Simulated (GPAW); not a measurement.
**Core-hole calculation of the Co K edge in AlCo (Pm-3m)**

Aim: the dependence of the Co K near-edge features of AlCo (Pm-3m) on volume.

Program: GPAW 26.7.0. Level of theory: X-ray absorption from dipole matrix elements to empty bands, plane-wave PAW LDA. Results are calculated unless marked as measured.

**1. Set-up**

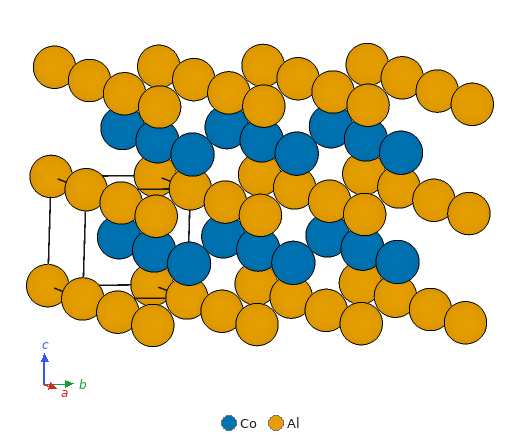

The cell as given, slightly off an axis (cobalt blue, aluminium orange). 3×3×2 cells are drawn. Some periodic images of atoms are drawn too.

As a file:

```cif
data_structure
_symmetry_space_group_name_H-M 'P 1'
_symmetry_Int_Tables_number 1
_cell_length_a 2.8194
_cell_length_b 2.8194
_cell_length_c 2.8194
_cell_angle_alpha 90.000
_cell_angle_beta 90.000
_cell_angle_gamma 90.000
_cell_volume 22.41
loop_
_atom_site_label
_atom_site_type_symbol
_atom_site_fract_x
_atom_site_fract_y
_atom_site_fract_z
_atom_site_occupancy
Co1 Co 0.50000 0.50000 0.50000 1
Al2 Al 0.00000 0.00000 0.00000 1
```

**2. The field without a hole**

A plain self-consistent run shows whether there is a gap and which moments survive; both decide the set-up of the core-hole run.

Contents of scf.py:

```python
import numpy as np
from ase import Atoms
from ase.parallel import parprint, paropen
from gpaw import GPAW, PW, FermiDirac, Mixer, MixerDif, setup_paths
from gpaw.test import gen
setup_paths.insert(0, '.')
gen('Co', name='nch1s', xcname='LDA', corehole=(1, 0, 0), write_xml=True)
from gpaw.mpi import world
world.barrier()

atoms = Atoms('CoAl',
    cell=[[2.81940321, 0, 0],
     [0, 2.81940321, 0],
     [0, 0, 2.81940321]],
    scaled_positions=[[0.5, 0.5, 0.5],
     [0, 0, 0]],
    magmoms=[3.0, 0.0],
    pbc=True)
atoms.calc = calc = GPAW(legacy_gpaw=True, mode=PW(430, force_complex_dtype=True), xc='LDA', setups={0: 'nch1s'},
    kpts={'size': (9, 9, 9), 'gamma': True}, occupations=FermiDirac(0.05),
    charge=0, mixer=MixerDif(0.05, 8, 50), maxiter=150,
    convergence={'density': 0.0001, 'eigenstates': 1e-6}, txt='scf.txt')
energy = atoms.get_potential_energy() + calc.get_reference_energy()
ef = calc.get_fermi_level()
out = dict(energy=energy, fermi=ef, forces=atoms.get_forces().tolist(), magmoms=atoms.get_magnetic_moments().tolist())
parprint(f'all-electron energy {energy:.4f} eV, Fermi level {ef:.4f} eV')
ev = np.array([[calc.get_eigenvalues(k, s) for k in range(len(calc.get_ibz_k_points()))] for s in range(calc.get_number_of_spins())])
out['homo'], out['lumo'], out['counts'] = ev[ev < ef].max(), ev[ev > ef].min(), sorted(set((ev < ef).sum((0, 2)).tolist()))
out['filled'] = (ev[:, 0] < ef).sum(1).tolist()
import json
with paropen('out.json', 'w') as f:
    json.dump(out, f)
```

Launch:

```console
> OMP_NUM_THREADS=1 mpirun -n 4 gpaw python scf.py
```

Numbers of over 12 decimals in the logs are rounded to 6 here.

Output:

```text
Input parameters:
  convergence: {density: 0.0001,
                eigenstates: 1e-06}
  kpts: {gamma: True,
         size: (9, 9, 9)}
  maxiter: 150
  mixer: {backend: pulay,
          beta: 0.05,
          method: difference,
          nmaxold: 8,
          weight: 50}
  mode: {ecut: 430.0,
         force_complex_dtype: True,
         name: pw}
  occupations: {fixmagmom: False,
                name: fermi-dirac,
                width: 0.05}
  setups: {0: nch1s}

Initialize ...

[... PAW data sets ...]

Reference energy: -44416.688015  # eV

Spin-polarized calculation.
Initial magnetic moment: 3.000000

[... convergence settings ...]
Symmetries present (total): 48
  [... symmetry matrices ...]

729 k-points: 9 x 9 x 9 Monkhorst-Pack grid
35 k-points in the irreducible part of the Brillouin zone
       k-points in crystal coordinates                weights
   0:     0.00000000    0.00000000    0.00000000          1/729
   1:     0.11111111    0.00000000    0.00000000          6/729
   2:     0.11111111    0.11111111    0.00000000         12/729
   3:     0.11111111    0.11111111    0.11111111          8/729
   4:     0.22222222    0.00000000    0.00000000          6/729
   5:     0.22222222    0.11111111    0.00000000         24/729
   6:     0.22222222    0.11111111    0.11111111         24/729
   7:     0.22222222    0.22222222    0.00000000         12/729
   8:     0.22222222    0.22222222    0.11111111         24/729
   9:     0.22222222    0.22222222    0.22222222          8/729
          ...
  34:     0.44444444    0.44444444    0.44444444          8/729

Wave functions: Plane wave expansion
  Cutoff energy: 430.000 eV
  Number of coefficients (min, max): 445, 462
  Pulay-stress correction: 0.000000 eV/Ang^3 (de/decut=0.000000)
  Using FFTW library
  Wavefunction extrapolation:
    Improved wavefunction reuse through dual PAW basis

Occupation numbers: Fermi-Dirac:
  width: 0.0500  # eV

Eigensolver
   Davidson(niter=2)

Densities:
  Coarse grid: 14*14*14 grid
  Fine grid: 28*28*28 grid
  Total Charge: 0.000000

Density mixing:
  Method: difference
  Backend: pulay
  Linear mixing parameter: 0.05
  old densities: 8
  Width of damping distribution: 1.1
  Damping of long wavelength oscillations: 50

[... Hamiltonian set-up ...]
Number of atoms: 2
Number of atomic orbitals: 13
Number of bands in calculation: 13
Number of valence electrons: 12
Bands to converge: occupied

... initialized

Initializing position-dependent things.

Density initialized from atomic densities
Creating initial wave functions:
  13 bands from LCAO basis set

Positions:
   0 Co     1.409702    1.409702    1.409702    ( 0.0000,  0.0000,  3.0000)
   1 Al     0.000000    0.000000    0.000000    ( 0.0000,  0.0000,  0.0000)

Unit cell:
           periodic     x           y           z      points  spacing
  1. axis:    yes    2.819403    0.000000    0.000000    14     0.2014
  2. axis:    yes    0.000000    2.819403    0.000000    14     0.2014
  3. axis:    yes    0.000000    0.000000    2.819403    14     0.2014

  Lengths:   2.819403   2.819403   2.819403
  Angles:   90.000000  90.000000  90.000000

Effective grid spacing dv^(1/3) = 0.2014

iter:   1   -13.710645                   +3.0095
iter:   2   -14.446992   -0.64  -1.34    +1.6322
iter:   3   -14.784180   -1.03  -1.31    +0.3221
iter:   4   -14.749737   -1.82  -1.34    +0.2333
iter:   5   -14.855684   -1.55  -1.36    +0.0256
iter:   6   -14.719744   -1.73  -1.55    +0.0023
iter:   7   -14.723297   -3.19  -2.05    -0.0003
iter:   8   -14.716942   -3.28  -2.21    -0.0008
iter:   9   -14.717028   -4.19  -3.15    -0.0005
iter:  10   -14.716882c  -4.76  -3.08    -0.0003
iter:  11   -14.716878c  -6.74c -3.66    -0.0000
iter:  12   -14.716878c  -7.63c -4.89c   +0.0000

Converged after 12 iterations.

Dipole moment: (-0.000000, -0.000000, -0.000000) |e|*Ang

Total magnetic moment: (0.000000, 0.000000, 0.000027)
Local magnetic moments:
   0 Co ( 0.000000,  0.000000,  0.000030)
   1 Al ( 0.000000,  0.000000, -0.000000)

Energy contributions relative to reference atoms: (reference = -44416.688015)

Kinetic:        +19.911676
Potential:      -14.457116
External:        +0.000000
XC:             -20.395515
Entropy (-ST):   -0.004350
Local:           +0.226252
SIC:             +0.000000
--------------------------
Free energy:    -14.719053
Extrapolated:   -14.716878

Spin contamination: 0.000006 electrons
Showing only first 2 kpts
                      Up                     Down
 Kpt  Band  Eigenvalues  Occupancy  Eigenvalues  Occupancy
  0     4      9.42615    1.00000      9.42618    1.00000
  0     5      9.42615    1.00000      9.42618    1.00000
  0     6     16.34224    0.00000     16.34223    0.00000
  0     7     16.34224    0.00000     16.34223    0.00000

  1     4      9.29670    1.00000      9.29673    1.00000
  1     5      9.44072    1.00000      9.44075    1.00000
  1     6     14.56129    0.00000     14.56130    0.00000
  1     7     16.67334    0.00000     16.67334    0.00000

Fermi level: 10.23167

No gap
No difference between direct/indirect transitions

Forces in eV/Ang:
  0 Co    0.00000    0.00000    0.00000
  1 Al    0.00000    0.00000    0.00000
Scalar-relativistic atomic LDA calculation for Co (Cobalt, Z=27)
Core hole in 1s state (1s occupation: 2.0)
600 radial gridpoints.
|------------------------------------------------|
|------------------------------------------------|
[... the atom generator's iteration count ...]

Energy contributions:
-------------------------
Kinetic:    +1407.487514
XC:           -56.894172
Potential:  -2741.124007
-------------------------
Total:      -1390.530665

state      eigenvalue         ekin         rmax
-----------------------------------------------
1s^2.0 :  -278.329246   360.404936        0.037
2s^2.0 :   -32.958468    66.437405        0.214
2p^6.0 :   -28.277481    64.905163        0.172
3s^2.0 :    -3.742611    14.568668        0.669
3p^6.0 :    -2.407833    12.764863        0.678
3d^7.0 :    -0.310948     8.018762        0.664
4s^2.0 :    -0.208457     1.257002        2.302
4p^0.0 :    -0.050964     0.555593        3.214
-----------------------------------------------
(units: Bohr and Hartree)

Generating PAW setup
Kinetic energy of the core from tauc = 1359.856883
Cutoffs:
rc(s)=1.900
rc(p)=2.000
rc(d)=1.900
rc(vbar)=1.710
rc(comp)=1.900
rc(nct)=2.000

Kinetic energy of the core states: 1348.842173
Charge: 0.0
Core electrons: 18.0
Valence electrons: 9.0
Pseudo-core charge: 1.122927
Shape function alpha=2.770
Pseudo-electron charge 5.474171
state    eigenvalue         norm
--------------------------------
4s(2) :    -0.208457     0.996153
*s    :     0.791543
4p(0) :    -0.050964     0.994237
*p    :     0.949036
3d(7) :    -0.310948     0.336991
*d    :     0.689052
--------------------------------

Diagonalizing with gridspacing h=0.050

state   all-electron     PAW
-------------------------------
4s:      -0.208457    -0.208580
4p:      -0.050964    -0.050994
3d:      -0.310948    -0.311607
*f:                    0.071191
-------------------------------
all-electron energy -44431.4049 eV, Fermi level 10.2317 eV
```

Wall time 6.3 s (4 MPI ranks of Intel Xeon Platinum 8488C (Sapphire Rapids), shared host); peak memory 0.17 GiB.

The mesh shows no gap, so the system is treated as a metal and the core electron is put at the Fermi level (neutral cell).

**3. Supercell without a hole, the energy reference**

The photon energy needs a difference of total energies, so the cell and mesh of the coming hole run are first run without a hole.

scf.py, as its differences from that of step 2:

```diff
@@ -10,12 +10,26 @@
 
-atoms = Atoms('CoAl',
-    cell=[[2.81940321, 0, 0],
-     [0, 2.81940321, 0],
-     [0, 0, 2.81940321]],
-    scaled_positions=[[0.5, 0.5, 0.5],
-     [0, 0, 0]],
-    magmoms=[3.0, 0.0],
+atoms = Atoms('Co8Al8',
+    cell=[[5.63880642, 0, 0],
+     [0, 5.63880642, 0],
+     [0, 0, 5.63880642]],
+    scaled_positions=[[0.25, 0.25, 0.25],
+     [0.25, 0.25, 0.75],
+     [0.25, 0.75, 0.25],
+     [0.75, 0.25, 0.25],
+     [0.25, 0.75, 0.75],
+     [0.75, 0.25, 0.75],
+     [0.75, 0.75, 0.25],
+     [0.75, 0.75, 0.75],
+     [0, 0, 0],
+     [0, 0, 0.5],
+     [0, 0.5, 0],
+     [0.5, 0, 0],
+     [0, 0.5, 0.5],
+     [0.5, 0, 0.5],
+     [0.5, 0.5, 0],
+     [0.5, 0.5, 0.5]],
+    magmoms=[3.0, 3.0, 3.0, 3.0, 3.0, 3.0, 3.0, 3.0, 0.0, 0.0, 0.0, 0.0, 0.0, 0.0, 0.0, 0.0],
     pbc=True)
 atoms.calc = calc = GPAW(legacy_gpaw=True, mode=PW(430, force_complex_dtype=True), xc='LDA', setups={0: 'nch1s'},
-    kpts={'size': (9, 9, 9), 'gamma': True}, occupations=FermiDirac(0.05),
+    kpts={'size': (4, 4, 4), 'gamma': True}, occupations=FermiDirac(0.1),
     charge=0, mixer=MixerDif(0.05, 8, 50), maxiter=150,
```

Output:

```text
Input parameters:
  convergence: {density: 0.0001,
                eigenstates: 1e-06}
  kpts: {gamma: True,
         size: (4, 4, 4)}
  maxiter: 150
  mixer: {backend: pulay,
          beta: 0.05,
          method: difference,
          nmaxold: 8,
          weight: 50}
  mode: {ecut: 430.0,
         force_complex_dtype: True,
         name: pw}
  occupations: {fixmagmom: False,
                name: fermi-dirac,
[...]
*s    :     0.791543
4p(0) :    -0.050964     0.994237
*p    :     0.949036
3d(7) :    -0.310948     0.336991
*d    :     0.689052
--------------------------------

Diagonalizing with gridspacing h=0.050

state   all-electron     PAW
-------------------------------
4s:      -0.208457    -0.208580
4p:      -0.050964    -0.050994
3d:      -0.310948    -0.311607
*f:                    0.071191
-------------------------------
all-electron energy -355451.1705 eV, Fermi level 10.2172 eV
[key lines of the parts left out:]
Converged after 17 iterations.
Dipole moment: (-0.000000, -0.000000, -0.000000) |e|*Ang
Free energy:   -117.801539
Fermi level: 10.21718
```

The job ended after 62 s (4 MPI ranks; peak memory 0.39 GiB; 4.1 min of CPU time).

Reference energy: -355451.171 eV with the cores included.

[end of part 1 of 4]

[Banner, clock and machine lines of the logs are left out without a mark of their own.]

[Logs are printed without paths, hosts, clocks, repeated set-up lines and the standing remarks that a program may print on its own settings, such as how far it seeks lower states.]

[Hosts, paths, dates, database ids (printed as entryN), source tags and the programs' standing remarks are cut or masked in the printed files.]

[Lists of maxima count a maximum above −3 eV only where it reaches 4 % of the highest in the window and stands out from its surroundings by 2 % of it (1.5 % where it reaches 55 %); shoulders and weaker maxima are passed over, and of the rest the first, up to two pre-edge ones and the few strongest are named.]
